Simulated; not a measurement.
# Band gap in an electric field: 2H-WS₂ bilayer, 2H (AA')

Runs of 2H-WS₂ bilayer, 2H (AA'), by PBE; each point is a run of its own. Spin–orbit coupling is left out.

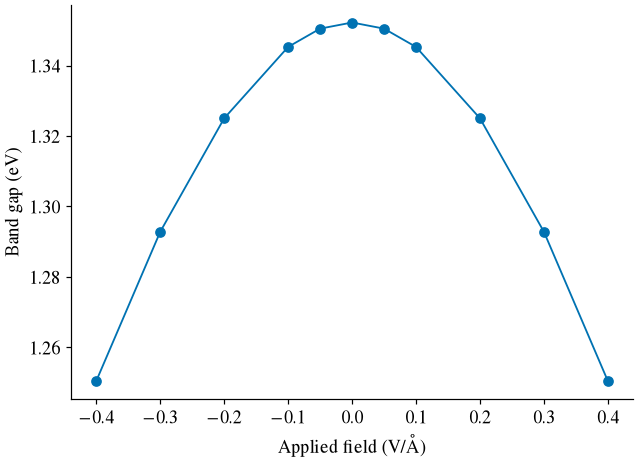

Without a field the gap is 1.35 eV; at 0.4 V/Å it is 1.25 eV.

Unless a measurement is named, the values are calculated.

Wall times in the study that this comes from, which may hold more runs than are used here (PBE-D3(BJ), WS2, 6 atoms, k-mesh 18×18×1, cutoff 420 eV), all on 2 threads of Intel Xeon at 2.50GHz (Skylake/Cascade Lake), shared host:

| run | runs | wall time |
| --- | --- | --- |
| SCF, bands and DOS | 1 | 49 s |
| SCF and bands | 10 | 48 to 56 s each |
